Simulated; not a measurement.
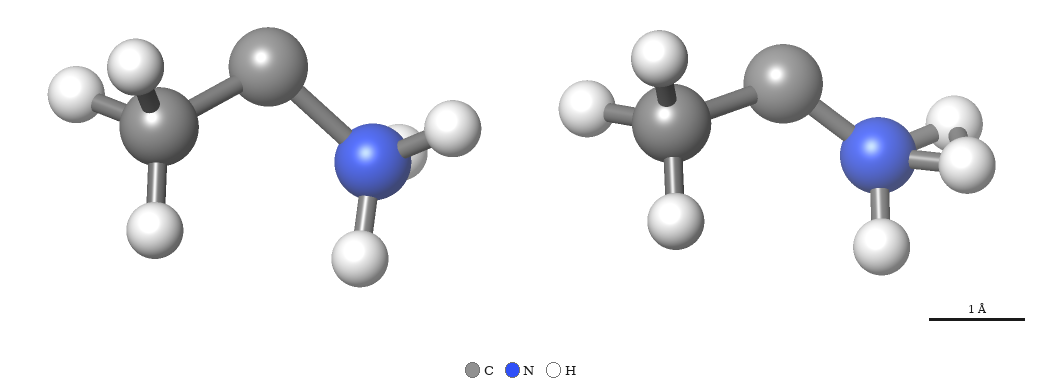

Two geometries of C$_{2}$H$_{6}$N (charge +1), drawn at one scale. One is the start of a relaxation, the other its converged end. The picture is a ball-and-stick view, seen at a tilt.

All numbers below come from an electronic-structure code, RKS PBE-D4/def2-SVP. (force threshold 0.03 eV/Å; at most 250 steps)

Which one is relaxed?

Answer. The left one is the relaxed one. An H atom moves most after the best rigid fit: 0.59 Å. Largest moves by element: H 0.59 Å, C 0.23 Å, N 0.21 Å. Among the contacts that change: H–H 1.033 → 1.633 Å, C–N 1.280 → 1.509 Å, H–N 1.015 → 1.052 Å, C–H 1.097 → 1.126 Å. Among the angles between lasting bonds that change: H–N–H 61.1° → 102.9°, H–N–H 75.5° → 109.0°, C–N–H 134.5° → 106.4°. The energy falls by 3.212 eV in 8 accepted moves (9 points after the start). The largest force component goes from 5.3 to 0.016 eV/Å. The line search rejected the trial step at point 5 of the run, counted from 0. The run took 10 s on 2 threads of Arm Neoverse V1, on a shared host.
